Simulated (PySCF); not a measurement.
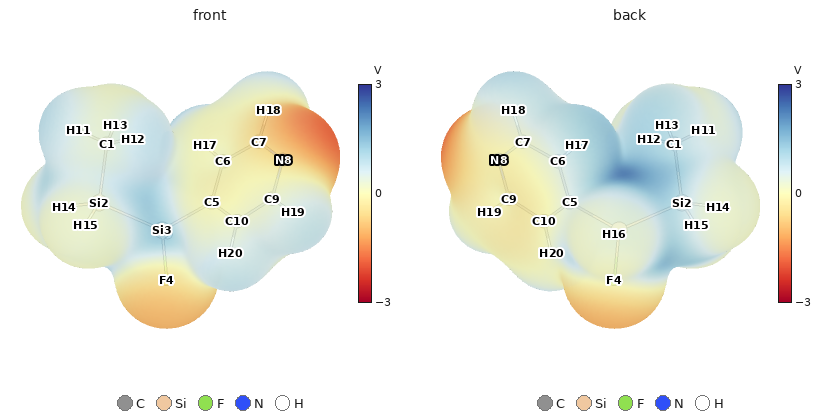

The picture shows: C6H10FNSi2. The molecular electrostatic potential painted on the density surface at 0.002 e/bohr³, seen from the front and from behind; the colour scale runs from red (negative) to blue (positive).

Geometry: GFN2-xTB.

Computed with PBE0/pcSseg-1, SCF density, gas phase, non-relativistic in PySCF 2.14.0.

```yaml
atoms:
  - { symbol: C, position_ang: [2.5434, -0.4480, 0.8757] }
  - { symbol: Si, position_ang: [2.4968, 0.3949, -0.8269] }
  - { symbol: Si, position_ang: [0.3970, 0.1287, -1.7592] }
  - { symbol: F, position_ang: [0.0519, 1.4540, -2.6294] }
  - { symbol: C, position_ang: [-0.9696, 0.0341, -0.4552] }
  - { symbol: C, position_ang: [-1.1587, -1.1136, 0.3120] }
  - { symbol: C, position_ang: [-2.1400, -1.1248, 1.2882] }
  - { symbol: N, position_ang: [-2.9221, -0.0893, 1.5454] }
  - { symbol: C, position_ang: [-2.7515, 1.0047, 0.8228] }
  - { symbol: C, position_ang: [-1.7989, 1.1173, -0.1768] }
  - { symbol: H, position_ang: [3.5155, -0.3290, 1.3440] }
  - { symbol: H, position_ang: [1.8020, -0.0289, 1.5512] }
  - { symbol: H, position_ang: [2.3490, -1.5142, 0.7979] }
  - { symbol: H, position_ang: [3.5320, -0.2158, -1.6758] }
  - { symbol: H, position_ang: [2.8737, 1.8052, -0.6492] }
  - { symbol: H, position_ang: [0.1498, -0.9352, -2.7332] }
  - { symbol: H, position_ang: [-0.5488, -1.9893, 0.1441] }
  - { symbol: H, position_ang: [-2.3123, -2.0019, 1.8994] }
  - { symbol: H, position_ang: [-3.4124, 1.8288, 1.0611] }
  - { symbol: H, position_ang: [-1.7021, 2.0332, -0.7393] }
```

Where is the surface potential most negative and most positive?

Answer. The most negative region (about −1.7 V) lies over N8, the most positive (about +2.0 V) over Si3. N8 is a likely acceptor of a hydrogen bond.

How polar is the molecule by this calculation?

Answer. Its dipole moment is 2.37 D.

The PBE0/pcSseg-1 NMR shielding run behind this (20 atoms in its input) took 1.9 min on one thread of Arm Neoverse N1, with a peak memory of 1.1 GiB. The host was shared with other jobs.
